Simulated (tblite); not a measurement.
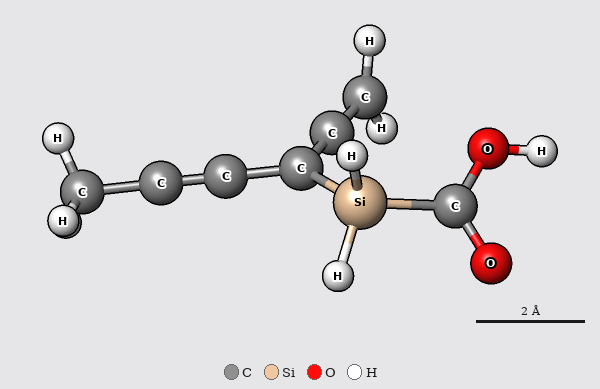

Figure 1. The input geometry (ball-and-stick view, seen at a tilt). Bond lengths as drawn: C–C 1.21 to 1.47 Å, C–H 1.06 to 1.10 Å, C–O 1.28 to 1.38 Å, C–Si 1.81 to 1.84 Å, H–O 1.03 Å and H–Si 1.47 to 1.48 Å.

**C$_{7}$H$_{8}$O$_{2}$Si: geometry relaxation (part 1 of 4)**

C$_{7}$H$_{8}$O$_{2}$Si, SMILES C=C=C(C#CC)[SiH2]C(=O)O, computed with GFN2-xTB geometry optimisation, gas phase (tblite 0.8.0).

It belongs to a series of runs on one base structure; here: SiH2 inserted into a C-C bond.

Output:
```
step      E/eV     max force
  0    -782.74149    5.786
  1    -783.04905    5.441
  2    -783.22584    1.084
  3    -783.25770    1.502
  4    -783.30869    1.103
  5    -783.36160    0.955
  6    -783.39723    0.894
  7    -783.40369    1.209
  8    -783.41343    0.356
  9    -783.41880    0.165
 10    -783.42248    0.208
 11    -783.42646    0.171
 12    -783.42961    0.106
 13    -783.43183    0.106
 14    -783.43382    0.122
 15    -783.43656    0.129
 16    -783.43999    0.126
 17    -783.44296    0.105
 18    -783.44479    0.093
 19    -783.44612    0.097
 20    -783.44749    0.098
 21    -783.44891    0.087
 22    -783.45012    0.079
 23    -783.45118    0.084
 24    -783.45248    0.083
 25    -783.45409    0.090
 26    -783.45543    0.069
 27    -783.45610    0.053
 28    -783.45641    0.042
 29    -783.45673    0.046
 30    -783.45722    0.058
 31    -783.45776    0.066
 32    -783.45817    0.048
 33    -783.45842    0.034
 34    -783.45869    0.051
 35    -783.45905    0.063
 36    -783.45947    0.052
 37    -783.45984    0.038
 38    -783.46015    0.042
 39    -783.46047    0.054
 40    -783.46089    0.073
 41    -783.46135    0.069
 42    -783.46171    0.043
 43    -783.46199    0.045
 44    -783.46231    0.052
 45    -783.46275    0.059
 46    -783.46332    0.063
 47    -783.46387    0.062
 48    -783.46429    0.041
 49    -783.46468    0.050
 50    -783.46515    0.061
 51    -783.46569    0.059
 52    -783.46615    0.047
 53    -783.46649    0.041
 54    -783.46681    0.045
 55    -783.46720    0.067
 56    -783.46774    0.074
 57    -783.46840    0.057
 58    -783.46903    0.060
 59    -783.46932    0.056
 60    -783.46981    0.059
 61    -783.47024    0.056
 62    -783.47064    0.044
 63    -783.47088    0.073
 64    -783.47106    0.048
 65    -783.47124    0.042
 66    -783.47145    0.029
 67    -783.47154    0.021
 68    -783.47173    0.024
 69    -783.47187    0.028
 70    -783.47206    0.041
 71    -783.47225    0.039
 72    -783.47245    0.029
 73    -783.47260    0.022
 74    -783.47269    0.021
 75    -783.47274    0.019
 76    -783.47281    0.020
 77    -783.47291    0.025
 78    -783.47304    0.028
 79    -783.47317    0.028
 80    -783.47327    0.027
 81    -783.47335    0.026
 82    -783.47344    0.029
 83    -783.47354    0.024
 84    -783.47363    0.022
 85    -783.47370    0.020
 86    -783.47379    0.027
 87    -783.47392    0.044
 88    -783.47414    0.058
 89    -783.47433    0.058
 90    -783.47448    0.041
 91    -783.47461    0.032
 92    -783.47481    0.036
 93    -783.47515    0.046
 94    -783.47559    0.053
 95    -783.47518    0.255
 96    -783.47591    0.029
 97    -783.47599    0.027
 98    -783.47614    0.041
 99    -783.47622    0.041
100    -783.47640    0.024
101    -783.47647    0.026
102    -783.47661    0.030
103    -783.47673    0.029
104    -783.47687    0.036
105    -783.47699    0.036
106    -783.47710    0.059
107    -783.47720    0.034
108    -783.47727    0.048
109    -783.47730    0.044
110    -783.47736    0.016
111    -783.47740    0.019
112    -783.47746    0.034
113    -783.47756    0.028
114    -783.47781    0.063
115    -783.47807    0.094
116    -783.47844    0.095
117    -783.47875    0.077
118    -783.47899    0.037
119    -783.47897    0.133
120    -783.47922    0.042
121    -783.47929    0.032
122    -783.47941    0.020
123    -783.47945    0.018
124    -783.47957    0.017
125    -783.47964    0.018
126    -783.47971    0.019
127    -783.47976    0.014
128    -783.47981    0.017
129    -783.47984    0.015
130    -783.47987    0.012
131    -783.47989    0.014
132    -783.47993    0.016
133    -783.47999    0.017
134    -783.48006    0.017
135    -783.48013    0.016
136    -783.48018    0.015
137    -783.48021    0.024
138    -783.48023    0.013
139    -783.48026    0.010
```

Trajectory as extended XYZ (Å, eV, eV/Å), 46 of the 140 frames kept, from step=0 to step=139:
```
18
Properties=species:S:1:pos:R:3:forces:R:3 step=0 energy=-782.74149
C     0.7113    2.5076    0.0776   -0.5080  -1.4520   0.0120
C     0.3341    1.2645    0.0978    0.1010   0.2090   0.0740
C     0.0037   -0.0106    0.1396   -1.1920   2.1930  -0.2090
C    -1.3804   -0.2786    0.1642   -0.8150  -0.7190   0.1110
C    -2.5570   -0.5482    0.2139   -0.1420  -0.1550  -0.1540
C    -3.9881   -0.8815    0.2598    0.7100  -0.0980   0.1640
Si    1.3637   -1.1990    0.1204   -0.2860  -2.6070   0.6000
C     2.9564   -0.4888   -0.4514    4.7990   0.1990  -3.2270
O     3.6393   -1.1230   -1.3221   -2.1970   2.1920   2.9570
O     3.4214    0.7161    0.0368    0.3630  -0.5860  -0.5820
H     0.8085    2.9388   -0.8902    0.2190   0.7760  -0.0730
H     0.8520    2.9689    1.0266    0.2410   0.7110   0.0130
H    -4.5058   -0.5305   -0.6285    0.0790   0.0700  -0.1050
H    -4.4172   -0.3852    1.1318   -0.0820  -0.1670  -0.0220
H    -4.1215   -1.9758    0.3300    0.1000   0.5000   0.0710
H     1.0390   -2.3471   -0.7588    0.1440   0.2550   0.0680
H     1.5168   -1.7288    1.4857    0.1660   0.0260   0.0520
H     4.3151    1.1077   -0.2941   -1.7010  -1.3460   0.2490
18
Properties=species:S:1:pos:R:3:forces:R:3 step=3 energy=-783.25770
C     0.7053    2.4972    0.0771   -0.0340   0.0920  -0.0140
C     0.3327    1.2696    0.1001   -0.2330  -0.2070   0.0420
C    -0.0242    0.0166    0.1330   -0.1040   0.1410  -0.1170
C    -1.4002   -0.2997    0.1676    1.1820  -0.0110   0.0000
C    -2.5630   -0.5541    0.2086   -1.4460  -0.4050  -0.0410
C    -3.9766   -0.8817    0.2623    0.0590   0.0710   0.0000
Si    1.3607   -1.2467    0.1338    0.0240  -0.0900   0.0800
C     3.0140   -0.4631   -0.4771    0.2560  -0.4380  -0.4720
O     3.6364   -1.1012   -1.3042    0.0790   0.6240   0.3570
O     3.4268    0.7057    0.0280   -0.3490  -0.0710   0.2080
H     0.8161    2.9632   -0.8845    0.1630   0.4880   0.1520
H     0.8600    2.9908    1.0189    0.1750   0.4460  -0.1880
H    -4.5000   -0.5292   -0.6288    0.1310   0.0300  -0.0030
H    -4.4193   -0.3916    1.1307   -0.0370  -0.0990   0.0110
H    -4.1180   -1.9624    0.3331    0.0550   0.0960   0.0710
H     1.0424   -2.3460   -0.7623    0.0520  -0.1150  -0.1610
H     1.5234   -1.7312    1.4946    0.1550  -0.1010   0.2870
H     4.2747    1.0701   -0.2921   -0.1280  -0.4490  -0.2130
18
Properties=species:S:1:pos:R:3:forces:R:3 step=6 energy=-783.39723
C     0.6967    2.5045    0.0752    0.2420   0.8600  -0.0150
C     0.3099    1.2837    0.1049   -0.3580  -0.7740  -0.0340
C    -0.0372    0.0161    0.1152    0.2710   0.2480   0.0490
C    -1.4046   -0.3475    0.1739    0.2610   0.0350  -0.0540
C    -2.5848   -0.5725    0.1949    0.2400   0.0630   0.0540
C    -3.9886   -0.8785    0.2642    0.0360  -0.0420  -0.0140
Si    1.3633   -1.2710    0.1499   -0.1380   0.0010  -0.0180
C     3.0121   -0.4801   -0.4885   -0.0340  -0.2060   0.0210
O     3.6987   -1.0446   -1.3086   -0.0370   0.1580   0.0740
O     3.3826    0.6896    0.0507   -0.0180  -0.1120  -0.0610
H     0.8421    3.0412   -0.8563   -0.0260  -0.0650   0.1630
H     0.8883    3.0618    0.9850   -0.0010  -0.0540  -0.1540
H    -4.4835   -0.5230   -0.6330   -0.1410   0.0490  -0.1100
H    -4.4292   -0.4058    1.1354   -0.1030   0.1020   0.1080
H    -4.1126   -1.9506    0.3447   -0.1380  -0.2700  -0.0030
H     1.0520   -2.3616   -0.7853    0.0680   0.0550   0.1070
H     1.5491   -1.7459    1.5364    0.0610   0.0460  -0.1710
H     4.2369    0.9907   -0.3197   -0.1860  -0.0930   0.0580
18
Properties=species:S:1:pos:R:3:forces:R:3 step=9 energy=-783.41880
C     0.6974    2.5152    0.0750    0.0300   0.1560  -0.0040
C     0.3027    1.2884    0.1025   -0.0360  -0.0890  -0.0290
C    -0.0271    0.0197    0.1164    0.0650   0.1490   0.0310
C    -1.3931   -0.3516    0.1714    0.0100  -0.0080  -0.0320
C    -2.5758   -0.5716    0.1970    0.0910  -0.0010   0.0510
C    -3.9872   -0.8811    0.2641    0.0430  -0.0340   0.0030
Si    1.3586   -1.2736    0.1502    0.0190   0.0180  -0.0300
C     3.0083   -0.4904   -0.4857   -0.0140  -0.0610   0.0170
O     3.7046   -1.0345   -1.3087   -0.0230  -0.0400  -0.0340
O     3.3728    0.6808    0.0524   -0.1050  -0.0520   0.0690
H     0.8438    3.0484   -0.8501   -0.0130   0.0230  -0.0390
H     0.8920    3.0690    0.9785    0.0090   0.0230   0.0360
H    -4.4882   -0.5209   -0.6369    0.0050  -0.0380   0.0760
H    -4.4343   -0.4031    1.1388    0.0270  -0.0180  -0.0820
H    -4.1196   -1.9608    0.3452   -0.0620   0.0250  -0.0250
H     1.0564   -2.3610   -0.7819    0.0150  -0.0260   0.0400
H     1.5552   -1.7449    1.5309    0.0490   0.0160  -0.0830
H     4.2248    0.9784   -0.3202   -0.1090  -0.0430   0.0340
18
Properties=species:S:1:pos:R:3:forces:R:3 step=12 energy=-783.42961
C     0.6974    2.5317    0.0743    0.0110   0.0400  -0.0150
C     0.2993    1.3045    0.0968    0.0550  -0.0510   0.0150
C    -0.0156    0.0328    0.1204   -0.0660   0.0610  -0.0240
C    -1.3794   -0.3567    0.1657   -0.0580   0.0420   0.0180
C    -2.5631   -0.5744    0.2052   -0.0250  -0.0680   0.0030
C    -3.9786   -0.8868    0.2643    0.0310   0.0050   0.0050
Si    1.3571   -1.2739    0.1463   -0.0130   0.0220  -0.0310
C     3.0040   -0.5073   -0.4835   -0.0490   0.0330  -0.0240
O     3.7079   -1.0298   -1.3128    0.0060  -0.0930  -0.0500
O     3.3489    0.6643    0.0644   -0.0170  -0.0530   0.0390
H     0.8445    3.0624   -0.8510   -0.0120   0.0560  -0.0580
H     0.8973    3.0820    0.9782   -0.0110   0.0290   0.0420
H    -4.4890   -0.5243   -0.6303    0.0910  -0.0180   0.0030
H    -4.4341   -0.4041    1.1312    0.0690  -0.0200  -0.0060
H    -4.1324   -1.9648    0.3427    0.0480   0.0500  -0.0080
H     1.0614   -2.3663   -0.7753   -0.0450  -0.0740  -0.0190
H     1.5686   -1.7430    1.5184    0.0320  -0.0190   0.0440
H     4.1969    0.9599   -0.3157   -0.0480   0.0590   0.0670
18
Properties=species:S:1:pos:R:3:forces:R:3 step=15 energy=-783.43656
C     0.6991    2.5455    0.0718   -0.0110  -0.0490  -0.0050
C     0.3083    1.3134    0.0950    0.0300   0.1160   0.0020
C    -0.0168    0.0452    0.1198    0.0480  -0.0750  -0.0350
C    -1.3783   -0.3493    0.1648    0.0430   0.0870   0.0270
C    -2.5571   -0.5852    0.2109    0.0280  -0.0200  -0.0270
C    -3.9693   -0.8902    0.2649   -0.0380  -0.0120   0.0020
Si    1.3519   -1.2723    0.1395   -0.0950  -0.0830   0.0270
C     2.9975   -0.5161   -0.4902   -0.0090  -0.0710  -0.0710
O     3.7037   -1.0403   -1.3182   -0.0360   0.0540   0.0400
O     3.3343    0.6478    0.0761    0.0080  -0.0310  -0.0290
H     0.8413    3.0746   -0.8593   -0.0130   0.0200   0.0780
H     0.8970    3.0898    0.9836   -0.0140   0.0090  -0.0880
H    -4.4762   -0.5283   -0.6273    0.0450   0.0480  -0.1100
H    -4.4233   -0.4062    1.1270    0.0090   0.0330   0.1030
H    -4.1329   -1.9625    0.3398    0.0450  -0.1040   0.0230
H     1.0566   -2.3788   -0.7720   -0.0520   0.0020   0.0230
H     1.5798   -1.7431    1.5135   -0.0030   0.0160  -0.0230
H     4.1754    0.9626   -0.3005    0.0150   0.0600   0.0640
18
Properties=species:S:1:pos:R:3:forces:R:3 step=19 energy=-783.44612
C     0.7006    2.5638    0.0669   -0.0060  -0.0080   0.0040
C     0.3215    1.3294    0.0916   -0.0030  -0.0730  -0.0270
C    -0.0079    0.0602    0.1119    0.0130  -0.0040   0.0090
C    -1.3724   -0.3235    0.1689    0.0070   0.0240   0.0020
C    -2.5416   -0.6044    0.2140    0.0080   0.0440  -0.0070
C    -3.9590   -0.8983    0.2663    0.0610  -0.0080  -0.0040
Si    1.3321   -1.2850    0.1333    0.0590  -0.0020  -0.0190
C     2.9812   -0.5382   -0.5045    0.0130   0.0210   0.0470
O     3.6981   -1.0486   -1.3288   -0.0080   0.0130  -0.0510
O     3.3075    0.6168    0.0897   -0.0450   0.0380  -0.0090
H     0.8351    3.1027   -0.8576   -0.0130   0.0100  -0.0010
H     0.8961    3.1098    0.9757    0.0050   0.0280   0.0010
H    -4.4457   -0.5272   -0.6382    0.0190  -0.0190   0.0600
H    -4.4040   -0.4074    1.1346    0.0130  -0.0430  -0.0620
H    -4.1250   -1.9739    0.3403    0.0150   0.0330   0.0070
H     1.0359   -2.4002   -0.7640   -0.0960  -0.0120   0.0060
H     1.5961   -1.7409    1.5040   -0.0490   0.0020   0.0150
H     4.1425    0.9712   -0.2652    0.0080  -0.0450   0.0290
18
Properties=species:S:1:pos:R:3:forces:R:3 step=22 energy=-783.45012
C     0.6994    2.5670    0.0657    0.0000   0.0200  -0.0110
C     0.3277    1.3301    0.0853    0.0730   0.0280   0.0090
C     0.0011    0.0610    0.1097   -0.0120   0.0200   0.0060
C    -1.3665   -0.3076    0.1713    0.0270  -0.0600  -0.0110
C    -2.5317   -0.6031    0.2133    0.0080   0.0110   0.0150
C    -3.9462   -0.9033    0.2660    0.0190   0.0160   0.0000
Si    1.3312   -1.2941    0.1292   -0.0190   0.0240  -0.0130
C     2.9782   -0.5460   -0.5053   -0.0290   0.0460  -0.0370
O     3.6925   -1.0448   -1.3388    0.0270   0.0220  -0.0050
O     3.2902    0.6113    0.0916    0.0130  -0.0090   0.0240
H     0.8297    3.1146   -0.8536   -0.0210  -0.0110  -0.0580
H     0.8960    3.1216    0.9691   -0.0110  -0.0300   0.0440
H    -4.4307   -0.5285   -0.6360   -0.0220  -0.0250  -0.0060
H    -4.3950   -0.4139    1.1306   -0.0020  -0.0010   0.0100
H    -4.1177   -1.9771    0.3425    0.0530   0.0090  -0.0170
H     1.0087   -2.4092   -0.7584   -0.0660  -0.0110  -0.0020
H     1.5923   -1.7388    1.5016   -0.0360  -0.0230   0.0530
H     4.1320    0.9673   -0.2448   -0.0040  -0.0270  -0.0010
18
Properties=species:S:1:pos:R:3:forces:R:3 step=25 energy=-783.45409
C     0.6993    2.5761    0.0620    0.0110   0.0240  -0.0120
C     0.3472    1.3333    0.0803   -0.0140   0.0510   0.0190
C     0.0103    0.0673    0.1084    0.0620   0.0060  -0.0080
C    -1.3561   -0.2988    0.1719    0.0420  -0.0280  -0.0080
C    -2.5191   -0.6000    0.2157    0.0080   0.0110   0.0060
C    -3.9300   -0.9061    0.2657   -0.0530   0.0030   0.0040
Si    1.3260   -1.3004    0.1233   -0.0510  -0.0500   0.0540
C     2.9699   -0.5474   -0.5141   -0.0100  -0.0450  -0.0520
O     3.6885   -1.0384   -1.3497   -0.0070   0.0760   0.0460
O     3.2747    0.6032    0.0985    0.0220  -0.0360   0.0190
H     0.8191    3.1236   -0.8606   -0.0080  -0.0150   0.0100
H     0.8930    3.1270    0.9703   -0.0060  -0.0320  -0.0260
H    -4.4173   -0.5349   -0.6347   -0.0260  -0.0020  -0.0500
H    -4.3843   -0.4207    1.1281   -0.0120   0.0260   0.0550
H    -4.0990   -1.9790    0.3413    0.0590  -0.0450  -0.0110
H     0.9670   -2.4201   -0.7514   -0.0040   0.0550   0.0360
H     1.5809   -1.7399    1.5053   -0.0310   0.0030  -0.0580
H     4.1210    0.9616   -0.2215    0.0150  -0.0040  -0.0230
18
Properties=species:S:1:pos:R:3:forces:R:3 step=28 energy=-783.45641
C     0.6997    2.5826    0.0590    0.0040  -0.0070  -0.0050
C     0.3549    1.3379    0.0791   -0.0400  -0.0070   0.0060
C     0.0201    0.0714    0.1073   -0.0220   0.0020  -0.0030
C    -1.3464   -0.3003    0.1712   -0.0160   0.0110   0.0000
C    -2.5116   -0.5952    0.2171   -0.0110   0.0190  -0.0050
C    -3.9242   -0.9068    0.2659    0.0120   0.0020   0.0010
Si    1.3210   -1.3067    0.1243    0.0120   0.0220  -0.0040
C     2.9632   -0.5499   -0.5193    0.0130  -0.0140   0.0310
O     3.6900   -1.0261   -1.3549   -0.0200  -0.0070  -0.0240
O     3.2670    0.5960    0.1046    0.0160  -0.0230   0.0280
H     0.8135    3.1293   -0.8637    0.0030   0.0070  -0.0050
H     0.8923    3.1295    0.9685    0.0050   0.0090  -0.0070
H    -4.4138   -0.5393   -0.6369    0.0080  -0.0140   0.0090
H    -4.3810   -0.4234    1.1304    0.0110  -0.0090  -0.0040
H    -4.0827   -1.9829    0.3399    0.0410   0.0080  -0.0040
H     0.9428   -2.4209   -0.7452    0.0030   0.0170   0.0070
H     1.5709   -1.7415    1.5051   -0.0070  -0.0160  -0.0130
H     4.1155    0.9526   -0.2133   -0.0120   0.0010  -0.0090
```

The GFN2-xTB geometry optimisation behind this (18 atoms in its input) took 2 s of wall time on one thread of Arm Neoverse N1, with a peak memory of 0.18 GiB. The host was shared, so the time is rough.
